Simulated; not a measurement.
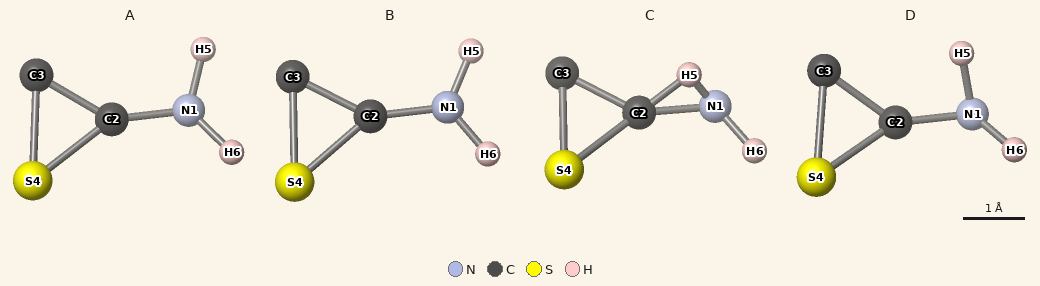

4 geometries from one relaxation of C$_{2}$H$_{2}$NS (charge +1), in shuffled order. A ball-and-stick model, seen at a tilt.



These are results of RKS PBE-D4/def2-SVP, not measurements. (force threshold 0.03 eV/Å; at most 250 steps)

Order the frames from highest to lowest energy.

C, D, A, B. They are steps 0, 3, 5, 9, at +683.9 kJ/mol, +120.3 kJ/mol, +11.5 kJ/mol relative to the last. The atom that moves furthest after the best rigid fit is H5 (0.89 Å). Largest moves by element: H 0.89 Å, S 0.31 Å, N 0.24 Å, C 0.24 Å. Near-neighbour distances that change, for instance: C2–H5 1.060 → 2.015 Å, N1–H5 0.784 → 1.033 Å, C3–S4 1.744 → 1.786 Å, C2–S4 1.660 → 1.692 Å. Bonds break: C2–H5 (1.06 → 2.01 Å). Bond angles that change, for instance: C2–N1–H5 55.7° → 119.4°, H5–N1–H6 136.1° → 117.8°. After 9 geometry steps the energy has fallen by 683.9 kJ/mol. The largest force component goes from 21 to 0.023 eV/Å.

The run behind this (6 atoms in its input) took 12 s (wall time) on 2 threads of Arm Neoverse V1. Launch command: `dft run in.yaml --threads 2 --pin off --events-out ev --progress --plain --max-ram 4352MiB`. The host was shared with other jobs. The program was a development build.
